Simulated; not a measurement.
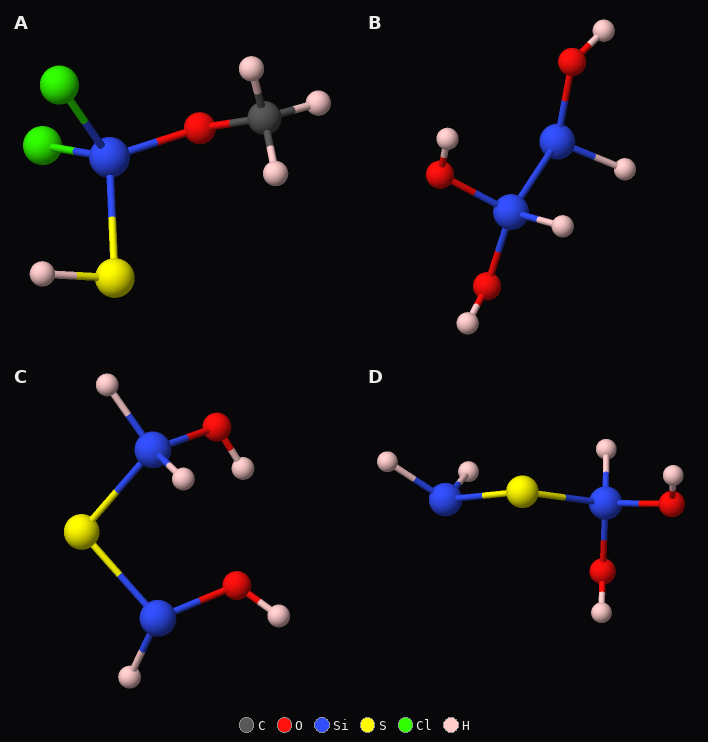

Source: calculation with the program.

Question: Which panel belongs to which SMILES?
(1) O[SiH](O)S[SiH2]
(2) CO[Si](S)(Cl)Cl
(3) O[SiH]S[SiH2]O
(4) O[SiH][SiH](O)O

Answer: A is (2), B is (4), C is (3), D is (1).

Run times: 4 timed runs behind this took 2.7 s to 1.7 min of wall time each, on one NVIDIA H100 GPU, with 2 threads of AMD EPYC 7R13. Shared hosts and GPUs; development build.
